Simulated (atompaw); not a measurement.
**Pseudopotential generation for Mg: PAW (atompaw), LDA (PW92)**

Do these settings give a usable potential? It is generated, then checked for scattering, ghosts and hardness.

Program: atompaw 4.2.0.5. Reference atom: LDA (PW92), scalar-relativistic, spherical and spin-unpolarised. All values are calculated.

### 1 Starting point

Typed settings, in words:

| Item | Value |
| --- | --- |
| element | magnesium (Mg, Z = 12) |
| type | PAW |
| frozen core | [Ne] |
| valence charge | 2 |
| reference configuration | 3s2 3p0 |
| partial waves | 3s (bound): rc 2.50 bohr; 3s channel at 1.2 Ry: rc 2.50 bohr; 3p (bound, empty): rc 2.50 bohr; 3p channel at 0.85 Ry: rc 2.50 bohr; 3d channel at 0.15 Ry: rc 2.50 bohr |
| local potential | ultrasoft scheme with l = 3 at 0 Ry, radius 2.25 bohr |
| core correction | smooth core density matched at 2.25 bohr |
| augmentation charge | besselshape compensation charge, radius 1.40 bohr; PAW radius 2.50 bohr; waves and projectors: custom polynom vanderbiltortho |

An earlier all-electron run gives the scale for the radii.

All-electron outer shells of the reference configuration (LDA (PW92), scalar-relativistic, ld1.x):

```tsv
shell	level (eV)	outermost node (bohr)	outermost maximum (bohr)
2s	-79.30	0.18	0.55
2p	-46.73	–	0.48
3s	-4.78	0.90	2.53
3p	-1.37	0.96	3.50
```

### 2 The generation run

Mg.input reads:

```
Mg 12
LDA-PW scalarrelativistic loggrid 1500 logderivrange -2 5 176
3 3 0 0 0 0
3 1 0
0 0 0
c
c
v
c
v
2
2.50 1.40 2.25 2.25
y
1.2
n
y
0.85
n
y
0.15
n
custom polynom vanderbiltortho besselshape
3 0 ultrasoft
2.50
2.50
2.50
2.50
2.50
PWSCFOUT
UPFDX 0.0125d0 UPFXMIN -7.d0 UPFZMESH 12.d0
END
```

The run is started by

```bash
$ atompaw < Mg.input > Mg.log
```

The output, the file Mg (summary file):

```text
 Completed calculations for Mg (AE)

 Exchange-correlation type: LDA, Perdew-Wang correlation

 Radial integration grid is logarithmic 
 r0 =   6.5145318E-04 h =   7.8174382E-03   n =      1500 rmax =   8.0000000E+01

 Scalar relativistic calculation

 AEatom converged in  30 iterations
   nz     =  12.00
   delta  =       4.975005560549E-17

 All Electron Orbital energies:         
  n  l      occupancy      energy
  1  0      2.0000000E+00 -9.2124990E+01
  2  0      2.0000000E+00 -5.8282193E+00
  3  0      2.0000000E+00 -3.5146277E-01
  2  1      6.0000000E+00 -3.4342955E+00
  3  1      0.0000000E+00 -1.0097730E-01

 Total energy
   Total                    :     -398.91248765239243

 ---
 Completed calculations for Mg (SC)

 Exchange-correlation type: LDA, Perdew-Wang correlation

 Radial integration grid is logarithmic 
 r0 =   6.5145318E-04 h =   7.8174382E-03   n =      1500 rmax =   8.0000000E+01

 Scalar relativistic calculation

 SCatom converged in   1 iterations
   nz     =  12.00
   delta  =       7.771377929614E-17

 Valence Electron Orbital energies:         
  n  l      occupancy      energy
   3  0      2.0000000E+00 -3.5146277E-01
   3  1      0.0000000E+00 -1.0097730E-01

 Total energy
   Total                    :     -398.91248765180399
   Valence                  :      -31.77796543709432

 PAW parameters: 
       lmax =            2
         rc =    2.5059044771759624     
        irc =         1057
   rc_shape =    1.4048852816896389     
    rc_vloc =    2.2636877537014746     
    rc_core =    2.2636877537014746     
   Vloc: Non norm-conserving form with l= 3;e=   0.0000E+00
   Projector type: polynomial pseudization + Vanderbilt ortho.
   Bessel compensation charge shape zeroed at   1.4049E+00

 Number of basis functions     5
 No.   n  nodes  l      Energy         Cp coeff         Occ
  1    3    2    0   -0.3514628E+00  0.2188141E+03  0.2000000E+01
  2  999    3    0    0.1200000E+01  0.1705761E+01  0.0000000E+00
  3    3    1    1   -0.1009773E+00  0.2238375E+04  0.0000000E+00
  4  999    2    1    0.8500000E+00  0.1193284E+03  0.0000000E+00
  5  999    0    2    0.1500000E+00 -0.2901248E+02  0.0000000E+00

 Eigenvalues of overlap operator (in the basis of projectors):
    1        1.79230169E-02
    2        7.87168310E-01
    3        3.70664324E+00
    4        7.15656472E+01
    5        1.64663322E+03

 Orbital leakage outside PAW augmentation regions
   orb  is_core?  %out_of_sphere
   1 0    T           0.00
   2 0    T           0.02
   3 0    F          65.00
   2 1    T           0.11
   3 1    F          86.61

 Summary of PAW energies
   Total valence energy     :    -31.77796682707475
   Smooth energy            :      4.20702725945996
   One center               :    -35.98499408653471
   Smooth kinetic           :      0.44998816113591
   Vloc energy              :      0.04259816190152
   Smooth exch-corr         :     -0.84366799484326
   One-center xc            :    -30.11334138418328

  Detected negative values for pseudo core + nhat
    which may cause trouble 
  Please try reducing rc_core and or adjusting compensation charge shape
```

Wall time 3 s (1 thread of Intel Xeon Platinum 8259CL at 2.50GHz, shared host).

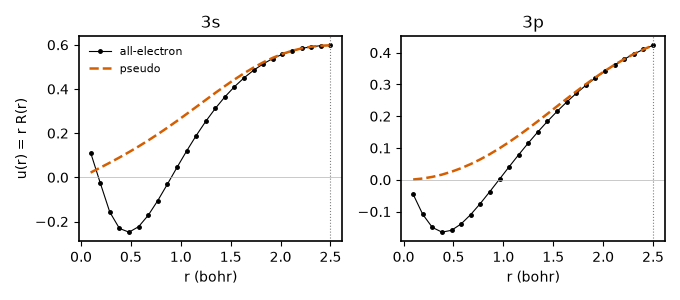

All-electron and pseudo partial waves (3s, 3p), with the matching radii dotted. The curves join 26 sampled radii.

### 3 Scattering by logarithmic derivatives

Taken from the files of the generation run. The phase is arctan(r·u′/u) with u = r·R, unwrapped, with energies in Ry. A pole is an energy at which the radial function vanishes at the test radius. The pseudo phase is shifted by a multiple of π to meet the all-electron one at the reference energy. Levels narrower than the energy grid can be missing from the poles. The last column is the largest difference on the grid between −1 and +1 Ry.

| channel | radius (bohr) | reference (Ry) | poles AE | poles PS | window around the reference with phases within 0.05 rad (Ry) | largest difference near zero (rad) |
| --- | --- | --- | --- | --- | --- | --- |
| s | 2.51 | -0.35 | 1.67 | 1.67 | below 4.0 | 0.000 |
| p | 2.51 | -0.10 | 2.40 | 2.33, 4.61 | below 3.0 | 0.000 |
| d | 2.51 | 0.15 | 2.88 | 3.18 | below 3.2 | 0.017 |

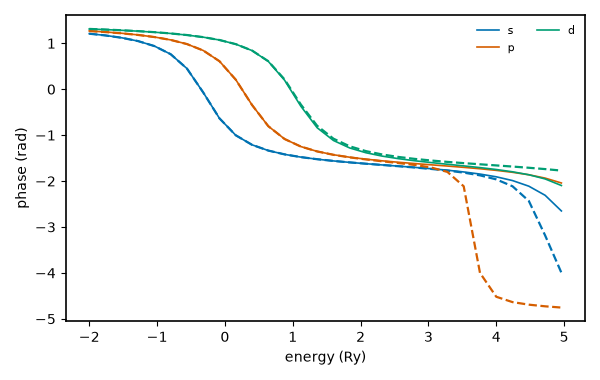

Phases by channel: all-electron solid, pseudo dashed.

### 4 Plane-wave convergence, by spherical Bessel functions

A separate test, outside the generator: the pseudo-atom's Hamiltonian at the reference potential is diagonalised in spherical Bessel functions j_l(qr) that vanish at 20 bohr, with q² up to the cutoff.

All-electron valence levels (Ry): 3s -0.3515, 3p -0.1010. The lowest levels of each channel (Ry) by cutoff; the last column sums, over occupied levels, occupation times the distance from the level at 400 Ry. A positive value at high cutoff is not a bound level.

| cutoff (Ry) | s #1 | p #1 | d #1 | f #1 | Σ f·Δε (mRy) |
| --- | --- | --- | --- | --- | --- |
| 6 | -0.3504 | -0.1008 | 0.0549 | 0.1093 | 2.1 |
| 8 | -0.3513 | -0.1009 | 0.0548 | 0.1093 | 0.2 |
| 10 | -0.3514 | -0.1009 | 0.0548 | 0.1093 | 0.1 |
| 12 | -0.3514 | -0.1010 | 0.0548 | 0.1093 | 0.1 |
| 400 | -0.3515 | -0.1010 | 0.0548 | 0.1093 | 0.0 |

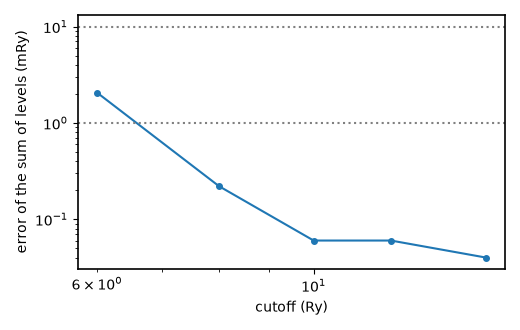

Occupation-weighted error of the valence levels against the cutoff; the dotted lines mark 10 and 1 mRy.

The sum stays within 10 mRy from 6 Ry or less and within 1 mRy from 8 Ry. The sum leaves out empty levels, which can need more. Ghost test: no level below the all-electron spectrum of its channel (s, p, d, f tested).

### 5 Outcome

| quantity | value |
| --- | --- |
| cutoffs for 10 and 1 mRy, occupied levels | 6 Ry or less and 8 Ry |
| bound ghosts | none found |
| largest phase difference near zero energy, channels read | 0.017 rad |
| lowest eigenvalue of the overlap (Bessel basis) | 0.169 (s) |
| share of valence orbitals outside the PAW sphere | 3s 65 %, 3p 87 % |
| UPF file | not written |

**Reading.** It counts as soft on the atom, with 6 Ry or less needed at the looser tolerance. It is free of bound ghosts as far as tested. Near zero energy the phases of the channels with partial waves agree within 0.017 rad. The pseudo core plus compensation charge is negative at some radii, so no UPF file was written. All of this concerns the isolated atom, not yet a solid.
